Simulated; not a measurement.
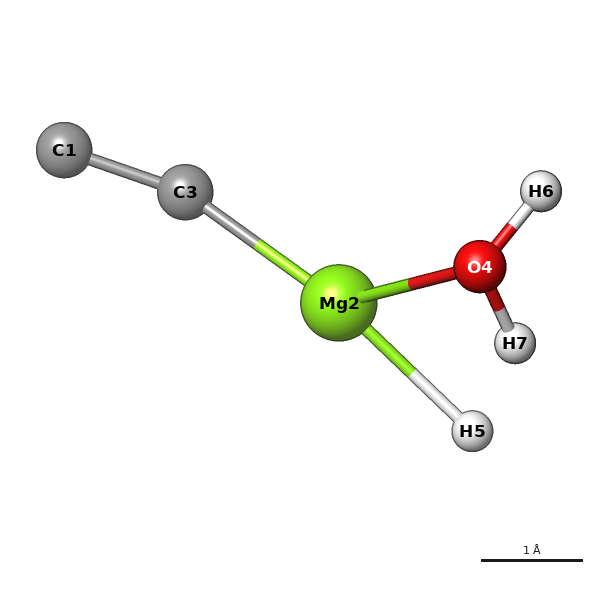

Orthographic view with a scale bar. The species has charge −1 and is a spin singlet. The geometry was computed by an optimisation with PBE-D4/def2-SVPD. No frequency run is at hand to confirm it as a minimum.

Give an XYZ file in the frame of the picture: x to the right, y up, z towards the viewer, origin at the mean of the atomic positions.

```xyz
7
C2H3MgO
C   -3.06   1.18  -1.15
Mg  -0.32  -0.35  -0.48
C   -1.85   0.76  -1.10
O    1.08   0.02   1.30
H    1.01  -1.62  -0.48
H    1.69   0.77   1.18
H    1.44  -0.75   0.72
```

Timing: the run behind this (7 atoms in its input) took 58 s of wall time on 2 threads of Arm Neoverse V2. The host was shared, and the program was a development build.
